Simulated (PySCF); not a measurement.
# Core-level calculation of SiF₄

- system: SiF₄, SMILES F[Si](F)(F)F
- method: delta-SCF UKS PBE, pcX-2 on the ionised atom, pcseg-1 elsewhere, spin-free X2C (PySCF 2.14.0)

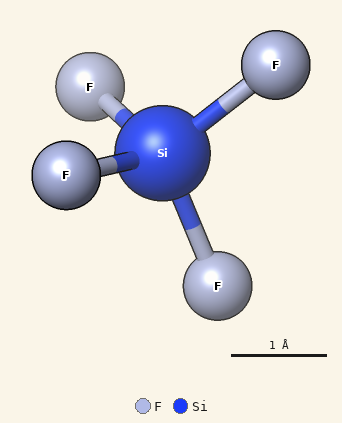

**Figure 1.** The input geometry (ball-and-stick view, seen at a tilt). Bond lengths as drawn: F–Si 1.59 Å.

Input file:
```
{"job": {"kind": "xps", "xc": "PBE"}, "charge": 0, "multiplicity": 1}
F     -1.292355     0.078328    -0.909073
Si     0.002077     0.027383     0.005938
F      1.249323    -0.430203    -0.860640
F      0.279121     1.467820     0.609970
F     -0.229731    -1.009551     1.183407
```

The first line tells a small driver script what to run in PySCF; the rest is the geometry in Å.

Hardware: 1 CPU thread, shared host.

Launch command:
```bash
OMP_NUM_THREADS=1 python <driver script> task.json out
```

The program's output:
```
ground state, core basis on atom 0 (F), 105 functions
  cycle   1  E = -689.31201558  |g| = 9.34e-01
  cycle   2  E = -688.95087021  |g| = 1.80e+00
  cycle   3  E = -689.45396307  |g| = 6.21e-02
  cycle   4  E = -689.45391298  |g| = 6.76e-02
  cycle   5  E = -689.45457616  |g| = 4.24e-03
  cycle   6  E = -689.45457831  |g| = 1.17e-03
  cycle   7  E = -689.45458052  |g| = 1.18e-04
  E(ground) = -689.45354154 Eh
hole in F 1s of atom 0
  cycle   1  E = -663.09345404  |g| = 2.61e+00
  cycle   2  E = -662.89793749  |g| = 2.33e+00
  cycle   3  E = -663.90397946  |g| = 5.07e-01
  cycle   4  E = -663.90492755  |g| = 4.83e-01
  cycle   5  E = -663.98068853  |g| = 2.07e-02
  cycle   6  E = -663.98083241  |g| = 5.40e-03
  cycle   7  E = -663.98084318  |g| = 1.60e-03
  cycle   8  E = -663.98084276  |g| = 1.01e-03
  cycle   9  E = -663.98084508  |g| = 3.86e-05
  E(ion) = -663.97931786 Eh   <S^2> = 0.7540   hole on atom = 1.000   binding energy = 693.189 eV
ground state, core basis on atom 1 (Si), 116 functions
  cycle   1  E = -689.50749544  |g| = 2.96e-01
  cycle   2  E = -689.50403832  |g| = 2.01e-01
  cycle   3  E = -689.50630915  |g| = 1.57e-01
  cycle   4  E = -689.51010245  |g| = 2.27e-02
  cycle   5  E = -689.51016098  |g| = 8.42e-03
  cycle   6  E = -689.51017395  |g| = 3.12e-04
  E(ground) = -689.51008429 Eh
hole in Si 1s of atom 1
  cycle   1  E = -620.54466289  |g| = 4.41e+00
  cycle   2  E = -620.41714038  |g| = 2.48e+00
  cycle   3  E = -620.75289947  |g| = 1.50e+00
  cycle   4  E = -621.53472714  |g| = 3.55e-01
  cycle   5  E = -621.56903092  |g| = 7.31e-02
  cycle   6  E = -621.57110149  |g| = 8.66e-03
  cycle   7  E = -621.57111563  |g| = 2.62e-03
  cycle   8  E = -621.57111694  |g| = 1.77e-03
  cycle   9  E = -621.57111745  |g| = 6.30e-05
  E(ion) = -621.57105107 Eh   <S^2> = 0.7512   hole on atom = 1.000   binding energy = 1848.715 eV
hole in Si 2p of atom 1
  cycle   1  E = -685.14270016  |g| = 1.24e+00
  cycle   2  E = -684.89509212  |g| = 1.38e+00
  cycle   3  E = -685.30279602  |g| = 6.11e-01
  cycle   4  E = -685.42420562  |g| = 6.35e-02
  cycle   5  E = -685.42517866  |g| = 2.10e-02
  cycle   6  E = -685.42535402  |g| = 4.54e-03
  cycle   7  E = -685.42535917  |g| = 2.25e-03
  cycle   8  E = -685.42536098  |g| = 8.20e-05
  E(ion) = -685.42529717 Eh   <S^2> = 0.7512   hole on atom = 1.002   binding energy = 111.153 eV
  2p3/2 = 110.944 eV   2p1/2 = 111.569 eV
```

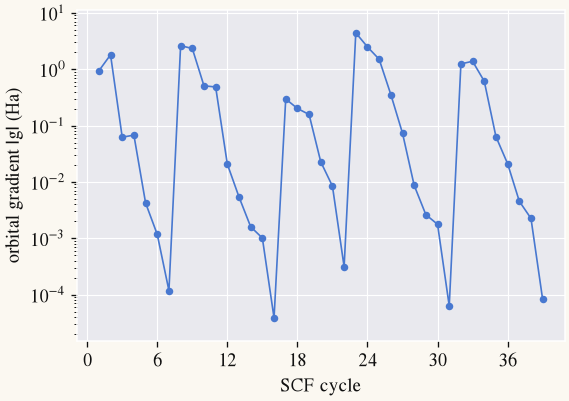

**Figure 2.** Convergence of the self-consistent field: orbital gradient |g| against the SCF cycle. All cycles printed in the log are drawn one after another.

Summary:

- outcome: converged
- wall time: 6.5 s
- peak memory: 0.4 GiB

Hardware: one thread of Arm Neoverse N1. The machine was shared with other jobs.
